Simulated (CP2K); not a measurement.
# Inner-shell spectrum of borohydride, part 3 of 3

Aim: the absorption lines of gas-phase borohydride (B K edge), atom by atom, and how they depend on functional, basis and the core-level correction.

CP2K 2026.2; core excitations of borohydride by linear-response TDDFT with core-valence separation.

So far. Step 10 (Full TDDFT, B K edge): Against PBEh(45%) in aug-cc-pVTZ, the leading lines stay where they were. Step 11 (Scalar relativity, B K edge): Against PBEh(45%) in aug-cc-pVTZ, the leading line moves by +0.04 eV, to 184.83 eV.

### Step 12. A changed run, B K edge

Level of this step: core excitations by linear-response TDDFT with core-valence separation, all-electron GAPW, PBEh(45%) (CP2K).

In this try the input is made faulty on purpose, to show what that does.

The input, run.inp:

```
&GLOBAL
  PROJECT mol
  RUN_TYPE ENERGY
  PRINT_LEVEL LOW
  PREFERRED_DIAG_LIBRARY SCALAPACK
&END GLOBAL
&FORCE_EVAL
  &DFT
    BASIS_SET_FILE_NAME EMSL_BASIS_SETS
    POTENTIAL_FILE_NAME POTENTIAL
    AUTO_BASIS RI_XAS MEDIUM
    CHARGE -1
    &MGRID
      CUTOFF 300
      REL_CUTOFF 50
      NGRIDS 5
    &END MGRID
    &QS
      METHOD GAPW
    &END QS
    &POISSON
      PERIODIC NONE
      PSOLVER WAVELET
    &END POISSON
    &SCF
      SCF_GUESS ATOMIC
      EPS_SCF 1.0E-07
      MAX_SCF 3
    &END SCF
    &XC
      &XC_FUNCTIONAL
        &HYB_GGA_XC_PBEH
          _BETA 0.45
        &END HYB_GGA_XC_PBEH
      &END XC_FUNCTIONAL
      &HF
        FRACTION 0.45
        &MEMORY
          MAX_MEMORY 3600
        &END MEMORY
      &END HF
    &END XC
    &XAS_TDP
      &DONOR_STATES
        DEFINE_EXCITED BY_INDEX
        ATOM_LIST 1
        STATE_TYPES 1s
        N_SEARCH 1
        LOCALIZE
      &END DONOR_STATES
      TAMM_DANCOFF T
      N_EXCITED 30
      GRID B 150 200
      &KERNEL
        RI_REGION 3
        &XC_FUNCTIONAL
          &HYB_GGA_XC_PBEH
            _BETA 0.45
          &END HYB_GGA_XC_PBEH
        &END XC_FUNCTIONAL
        &EXACT_EXCHANGE
          FRACTION 0.45
        &END EXACT_EXCHANGE
      &END KERNEL
    &END XAS_TDP
    &LOCALIZE
    &END LOCALIZE
  &END DFT
  &SUBSYS
    &CELL
      ABC 10 10 10
      PERIODIC NONE
    &END CELL
    &TOPOLOGY
      &CENTER_COORDINATES
      &END CENTER_COORDINATES
    &END TOPOLOGY
    &COORD
      B    -0.000001    0.000002   -0.000004
      H    -0.790343   -0.834348   -0.466989
      H     0.167906   -0.220977    1.209053
      H    -0.465082    1.140007   -0.151342
      H     1.087520   -0.084684   -0.590719
    &END COORD
    &KIND B
      BASIS_SET aug-cc-pVTZ
      POTENTIAL ALL
    &END KIND
    &KIND H
      BASIS_SET aug-cc-pVTZ
      POTENTIAL ALL
    &END KIND
  &END SUBSYS
&END FORCE_EVAL
```

Command:

```sh
$ OMP_NUM_THREADS=2 cp2k.psmp -i run.inp -o run.out
```

Numbers of over 12 decimals in the logs are rounded to 6 here.

Log:

```text
[banner, memory and clock lines left out]
 [... set-up lines ...]
 [... banner ...]
 TOTAL NUMBERS AND MAXIMUM NUMBERS
  Total number of            - Atomic kinds:                                   2
                             - Atoms:                                          5
                             - Shell sets:                                    49
                             - Shells:                                        50
                             - Primitive Cartesian functions:                 66
                             - Cartesian basis functions:                    155
                             - Spherical basis functions:                    138
  Maximum angular momentum of the orbital basis functions:                     3
 SCF PARAMETERS         Density guess:                                    ATOMIC
                        max_scf:                                               3
                        max_scf_history:                                       0
                        max_diis:                                              4
                        eps_scf:                                        1.00E-07
                        eps_scf_history:                                0.00E+00
                        eps_diis:                                       1.00E-01
                        eps_eigval:                                     1.00E-05
                        level_shift [a.u.]:                             0.000000
                        Mixing method:                           DIRECT_P_MIXING
                        No outer SCF
 Extrapolation method: initial_guess
 Number of electrons:                                                         10
 Number of occupied orbitals:                                                  5
 Number of molecular orbitals:                                                 5
 Number of orbital functions:                                                138
 Number of independent orbital functions:                                    138
 SCF WAVEFUNCTION OPTIMIZATION
  Step     Update method      Time    Convergence         Total energy    Change
     1 P_Mix/Diag. 0.40E+00    3.5     0.46211680       -28.9091707720 -2.89E+01
     2 P_Mix/Diag. 0.40E+00    0.9     0.33047237       -28.1907515605  7.18E-01
     3 P_Mix/Diag. 0.40E+00    0.9     0.23090787       -27.7869616887  4.04E-01
  Leaving inner SCF loop after reaching     3 steps.
  Electronic density on regular grids:         -8.1973083727        1.8026916273
  Core density on regular grids:                9.0000000000       -0.0000000000
  Hard and soft densities (Lebedev):          -57.4716738897      -55.6689822763
  Total Rho_soft + Rho1_hard - Rho1_soft       -9.9999999861
  Total charge density (r-space):              -0.9999999861
  Total Rho_soft + Rho0_soft (g-space):        -1.0000000198
  Overlap energy of the core charge distribution:               7.92177e-06
  Self energy of the core charge distribution:                -21.894234
  Core Hamiltonian energy:                                     -5.080563
  Hartree energy:                                               9.911193
  Exchange-correlation energy:                                 -1.586542
  Hartree-Fock Exchange energy:                                -2.488237
  GAPW| Exc from hard and soft atomic rho1:                    -1.643913
  GAPW| local Eh = 1 center integrals:                         -5.004672
  Total energy:                                               -27.786962
 *******************************************************************************
 *   ___                                                                       *
 *  /   \                                                                      *
 * [ABORT]                                                                     *
 *  \___/     SCF run NOT converged. To continue the calculation regardless,   *
 *    |             please set the keyword IGNORE_CONVERGENCE_FAILURE.         *
 *  O/|                                                                        *
 * /| |                                                                        *
 * / \                                                            qs_scf.F:702 *
 *******************************************************************************
```

The job ended after 6.5 s (2 threads of Arm Neoverse V2, shared host; peak memory 1 GiB).

The run stopped without converging, so none of its numbers is a property of the system.

The fault put into the input: the SCF is cut at three steps.

### Step 13. The B K edge level by level

```tsv
level	exact exchange (%)	B1 (eV)
PBE0	25	179.30
PBEh(45%)	45	184.79
BHandHLYP	50	186.73
PBEh(45%) + GW2X	45	190.20
BHandHLYP + GW2X	50	190.10
```

Leading lines.

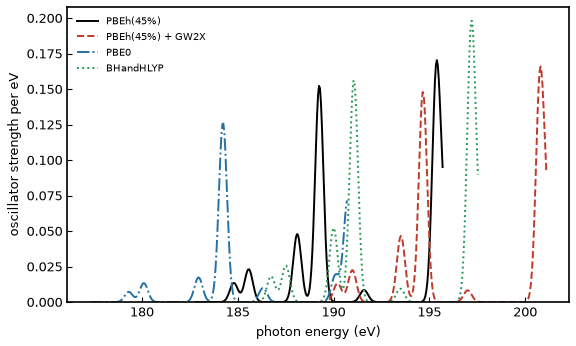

The spectrum at four of the levels.

### Step 14. What came out

- B 1s ionisation energy, PBEh(45%) + GW2X: B1 187.59 eV
- B K edge, leading lines, PBEh(45%) + GW2X: B1 190.20 eV

**Reading.** ZORA raises the B K line by 0.04 eV in this basis. With GW2X the ionisation energy of B1 follows the functional less (187.59 and 187.65 eV) than the term value does (-2.61 and -2.45 eV). At the B K edge the leading line of B1 moves from 179.3 eV (PBE0) to 186.7 eV (BHandHLYP); with GW2X it lies at 190.2 eV (PBEh(45%)) and 190.1 eV (BHandHLYP). Lines are vertical, at one geometry, with no vibrational structure. GW2X ionisation energies and lines can be off by 1 to 2 eV either way, and a good line position may hide errors that cancel. These values hold no scalar relativity. Rydberg lines, and the discretised continuum above threshold, depend on the basis and the box. The ion (charge -1) is isolated, with no counter-ion or solvent. In an isolated anion many lines lie above the ionisation threshold and are held only by the finite basis.

[Banner, clock and machine lines of the logs are left out without a mark of their own.]

[Logs are printed without paths, hosts, clocks, repeated set-up lines and the standing remarks that a program may print on its own settings, such as how far it seeks lower states.]

[Hosts, paths, dates, database ids (printed as entryN), source tags and the programs' standing remarks are cut or masked in the printed files.]
